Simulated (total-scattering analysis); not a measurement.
# Pair distribution function of methanol

96 atoms of methanol at 300 K were simulated by ab initio molecular dynamics, DFT, revPBE-D3(BJ), Gaussian and plane waves, DZVP-MOLOPT-SR basis, GTH potentials, 400 Ry, CSVR thermostat, no spin, fixed volume, run in CP2K. The density is 0.79 g/cm³. All curves are averages over 0.6 ps. That is long enough for bond lengths and angles, too short for slow changes of the network. It starts from the last frame of a classical run.

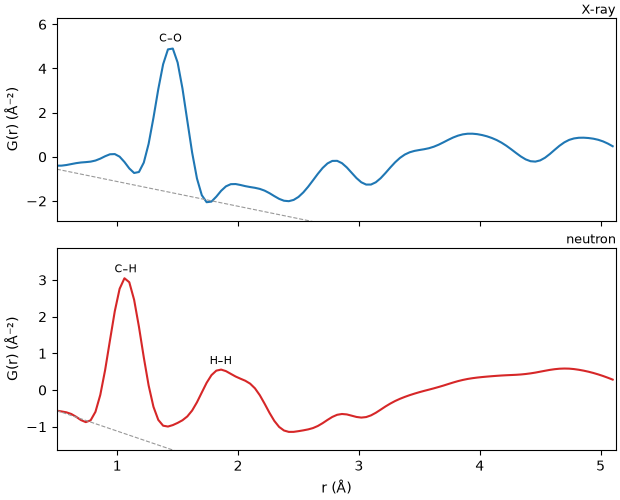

In the X-ray curve the peak at 1.44 Å comes mainly from C–O pairs. In the neutron curve the peak at 1.07 Å comes mainly from C–H pairs and that at 1.86 Å from H–H pairs. X-rays bring out C–O (30 % of their weight at Q = 0, 5 % for neutrons), neutrons H–H (46 % against 5 %). Hydrogen is taken as deuterium. The dashed line is −4πρ₀r, with 0.0891 atoms per Å³; G(r) runs along it at small r, where there are no pairs. The curves include the broadening of a measurement up to Q = 20 Å⁻¹ with a Lorch window.

Measured cost: 54 min on 8 MPI ranks of Arm Neoverse V2, shared host (CP2K, dynamics, revPBE-D3(BJ), H4CO, 96 atoms, basis DZVP).
